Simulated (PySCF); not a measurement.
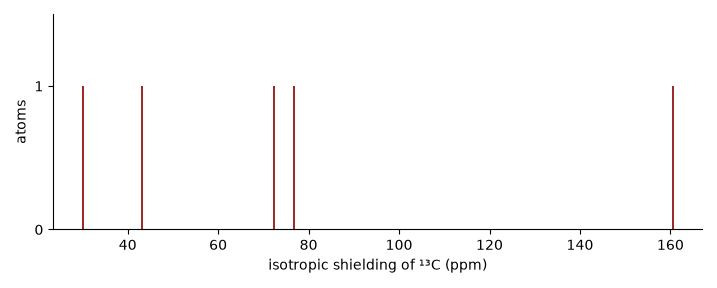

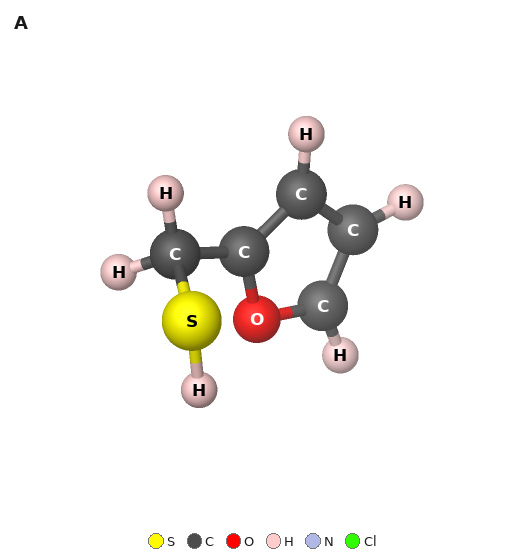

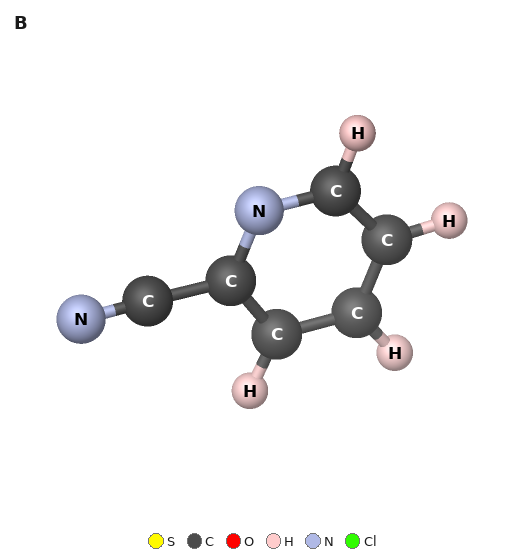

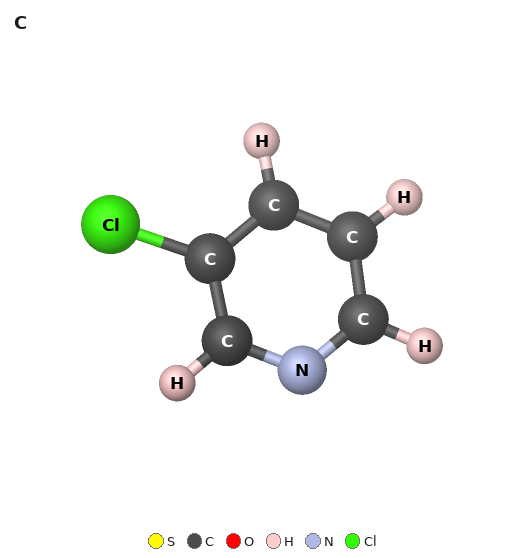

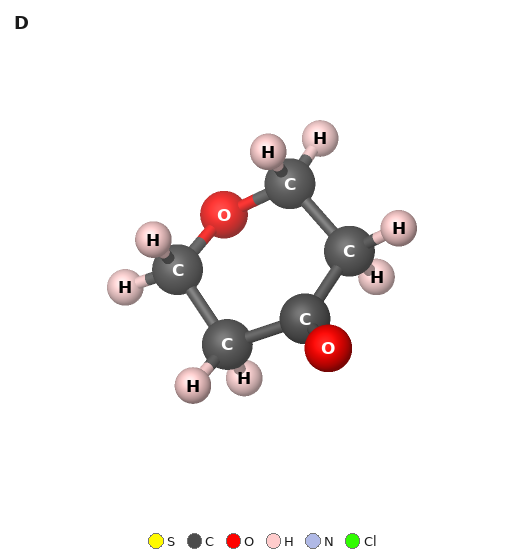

The sticks are computed shieldings of one of the molecules, for one fixed geometry (PBE0-D3(BJ)/def2-SVP) with near-equal lines merged to their mean. Low shielding means a high chemical shift. Method: GIAO PBE0/cc-pVTZ NMR shielding, non-relativistic, gas phase (PySCF 2.14.0).

**Which molecule gives this pattern?**

A, `SCc1ccco1`. Its 5 C atoms give lines at 30.0, 43.2, 72.3, 76.8, 160.5 ppm.

Time and hardware: 4 timed runs behind this (PBE0/cc-pVTZ NMR shielding; inputs of 11 to 15 atoms) took 36 to 72 s of wall time each, on one thread (processor not recorded).
